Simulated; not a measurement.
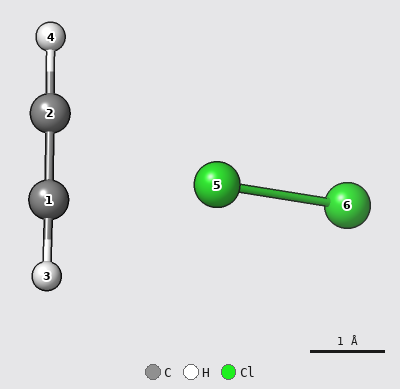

C₂H₂Cl₂, before the relaxation. A ball-and-stick model, seen at a tilt.

These are results of RKS PBE0-D4/def2-TZVP, not measurements.

The input:
```yaml
crystal:
  periodic: [false, false, false]
  atoms:
    - {symbol: C, position_ang: [-0.540484, 0.137160, -1.285302]}
    - {symbol: C, position_ang: [0.664922, -0.068214, -1.215153]}
    - {symbol: H, position_ang: [-1.605033, 0.319829, -1.359733]}
    - {symbol: H, position_ang: [1.731138, -0.250582, -1.167060]}
    - {symbol: Cl, position_ang: [-0.077474, -0.039311, 1.460243]}
    - {symbol: Cl, position_ang: [-0.173069, -0.098882, 3.566906]}
basis:
  gaussian: {orbitals: def2-TZVP}
hamiltonian: {xc: pbe0, dispersion: d4}
relax: {f_tol: 0.005, max_steps: 200}
```

Command:
```bash
dft run in.yaml --threads 4 --pin off --events-out ev --progress --plain --max-ram 9574MiB
```

**Predict the outcome.**

After 5 geometry steps the energy has fallen by 13.5 kJ/mol. The largest force component goes from 1.8 to 0.0011 eV/Å. The atom that moves furthest after the best rigid fit is Cl5 (0.19 Å). By element the largest moves are Cl 0.19 Å, H 0.08 Å, C 0.08 Å. Some distances before and after: Cl5–Cl6 2.110 → 1.998 Å, C1–C2 1.225 → 1.199 Å, C1–H3 1.083 → 1.065 Å. Cost: 9 s on 4 threads of Arm Neoverse V1, with other jobs on the host.

The structure at the end:

```xyz
6

C    -0.5218    0.1366   -1.3521
C     0.6583   -0.0647   -1.2927
H    -1.5703    0.3157   -1.4091
H     1.7072   -0.2436   -1.2444
Cl   -0.0860   -0.0448    1.6520
Cl   -0.1874   -0.0993    3.6463
```

After the run, drawn alike:

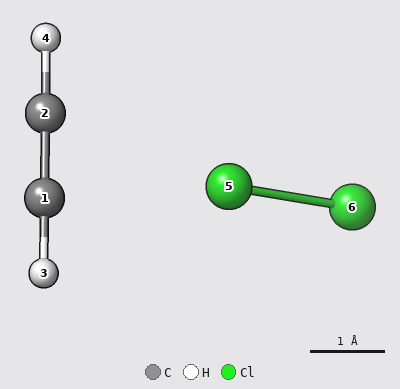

Limits of the set-up: the start holds two separate molecules, 2.8 Å apart at their closest, whose relative position is a soft coordinate.
